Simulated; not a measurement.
System: CH5Cl2Ga.

Input file:

```
crystal:
  periodic: [false, false, false]
  atoms:
    - {symbol: Ga, position_ang: [0.043106, -1.021021, 0.296476]}
    - {symbol: C, position_ang: [0.250278, 1.020665, -0.295868]}
    - {symbol: Cl, position_ang: [0.616261, -2.364495, -1.253657]}
    - {symbol: Cl, position_ang: [0.613625, -1.323976, 2.326039]}
    - {symbol: H, position_ang: [-0.997447, 0.217642, -0.064732]}
    - {symbol: H, position_ang: [-1.653387, -0.636530, 0.183007]}
    - {symbol: H, position_ang: [0.843336, 0.930290, -1.206981]}
    - {symbol: H, position_ang: [-0.549427, 1.741854, -0.511031]}
    - {symbol: H, position_ang: [0.833656, 1.435570, 0.526845]}
basis:
  gaussian: {orbitals: def2-TZVPP}
hamiltonian: {xc: pbe0, dispersion: d4}
output: {orbitals: {seedname: orbitals}}
```

Launched as:

```sh
dft run in.yaml --threads 8 --pin off --events-out ev --progress --plain --max-ram 19148MiB
```

A transition-state structure; geometry: PBE0-D4/def2-TZVP.

Computed with an electronic-structure code, RKS PBE0-D4/def2-TZVPP.

> What can the converged electron density and electron localisation function tell about the bonding?

Ga–Cl (2.13 Å): ρ is about 0.75 e/Å³ halfway; the ELF peaks at about 0.80 in the valence shell of Cl, 0.9 Å from its nucleus, and is about 0.60 at the midpoint.
Ga–H (1.66 Å): the density is about 0.71 e/Å³ at the midpoint; the ELF climbs to about 1 towards the hydrogen.

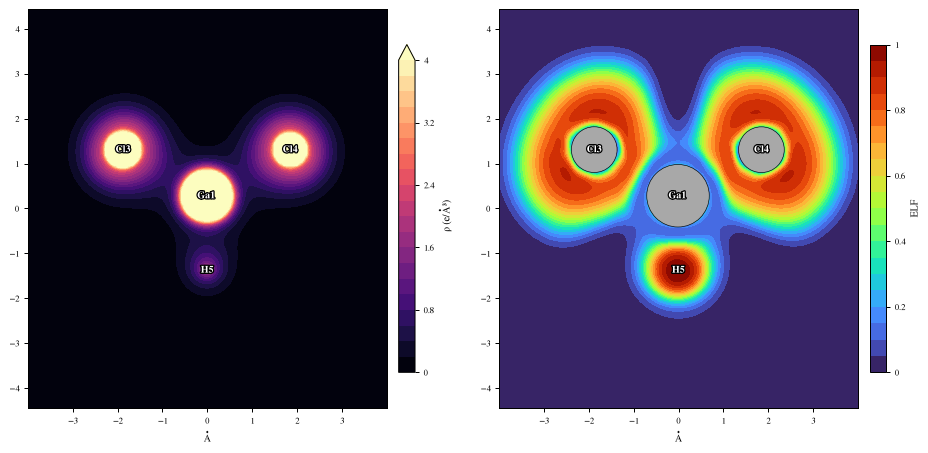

Computed electron density and electron localisation function on the plane of atoms Cl3, Ga1 and H5, in this order. Grey discs cover the atomic cores in the ELF map. 

Timing: the PBE0-D4/def2-TZVPP run behind this (9 atoms in its input) needed 1.6 s of wall time on 8 threads of Intel Xeon Platinum 8488C. The host was shared with other jobs. The program was a development build.
